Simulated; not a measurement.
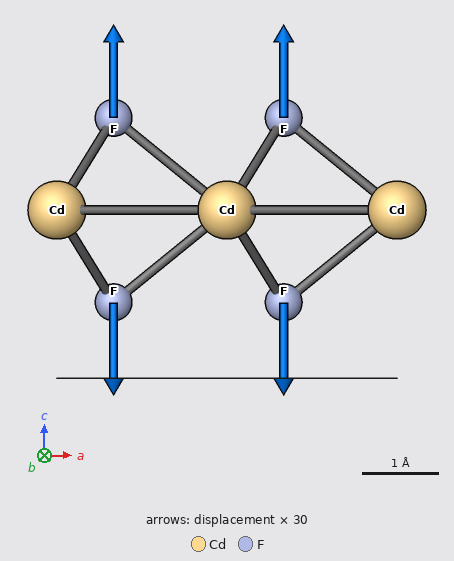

This is a relaxation of a slab of composition CdF2 (coarse preliminary run). The starting structure is drawn; blue arrows show the displacements (the part carried along by the change of the cell is left out), 30 times their true length.

The picture is a ball-and-stick view of the 2 × 2 repeat of the cell, outlined in the plane, without the vacuum, seen along the b axis.

Theory: DFT PBE+D3(BJ), scalar-relativistic, plane waves, PAW.

The input:
```yaml
crystal:
  lattice:
    - [2.58457664, 0.0, 0.0]
    - [-1.29228832, 2.2383090283, 0.0]
    - [0.0, 0.0, 32.0]
  atoms:
    - { symbol: Cd, position: [0.0, 0.0, 0.5] }
    - { symbol: F, position: [0.3333333333, 0.6666666667, 0.5379133887] }
    - { symbol: F, position: [0.3333333333, 0.6666666667, 0.4620866113] }
  periodic: [true, true, false]
basis:
  ecutwfc: 420
kpoints:
  mp_grid: { grid: [9, 9, 1] }
hamiltonian:
  xc: pbe
  dispersion: d3bj
scf:
  occupations: { method: gaussian, width: 0.1 }
output:
  forces: true
  stress: true
  eigenvalues: true
relax:
  adjacent_minimum: "off"
  f_tol: 0.05
  max_steps: 80
  cell: { stress_2d_tol: 0.02 }
```

Q: Describe the change and its energy.

A: After 13 accepted moves (17 points after the start) the energy has fallen by 6.060 eV per cell of the calculation. Largest force component: 9.3 eV/Å at the start, under 0.0001 eV/Å at the end. The SCF was repeated 4 times at an unchanged geometry on a basis and grid sized afresh for the cell, which shifted the energy by 0.467 eV per cell of the calculation at most. The largest moves relative to the cell and the layer's centre, 0.041 Å, are those of F2 and F3. F2 goes along the normal (+c). Cd stays in place. In the plane the drawn cell goes a 5.169 → 6.645 Å (+28.5 %), b 5.169 → 6.645 Å (+28.5 %). Near-neighbour distances that change, for instance: Cd1–Cd1 2.585 → 3.322 Å, Cd1–F2 1.923 → 2.292 Å. Among the angles between lasting bonds that change: F2–Cd1–F3 78.2° → 66.4°, Cd1–F3–Cd1 84.4° → 92.9°, F2–Cd1–F2 84.4° → 92.9°.

Time and hardware: the PBE+D3(BJ) cell relaxation behind this (3 atoms in its input) needed 75 s (wall time) on one thread (processor not recorded). The program was a development build.
